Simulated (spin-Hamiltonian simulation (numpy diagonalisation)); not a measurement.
# A muon and two ¹⁹F nuclei

Without an applied field, a muon's spin precesses in the fields of nearby nuclear moments. The curve is computed for a muon at rest with two ¹⁹F nuclei on opposite sides, both 1.16 Å away, averaged over a powder.

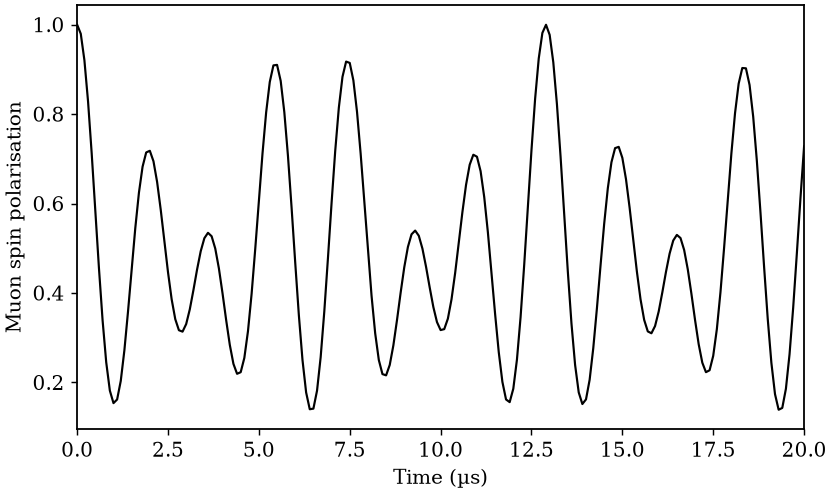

The polarisation first falls to 0.15 at 1.0 µs. Several frequencies overlap in the signal; the strongest parts are near 0.54 and 0.39 MHz. They scale with the dipolar frequency (μ₀/4π) h γ_μ γ_n / r³, 0.228 MHz for the ¹⁹F nuclei, and so with 1/r³: the signal measures the distance to them. For this arrangement of nuclei a share of 0.49 doesn't oscillate.
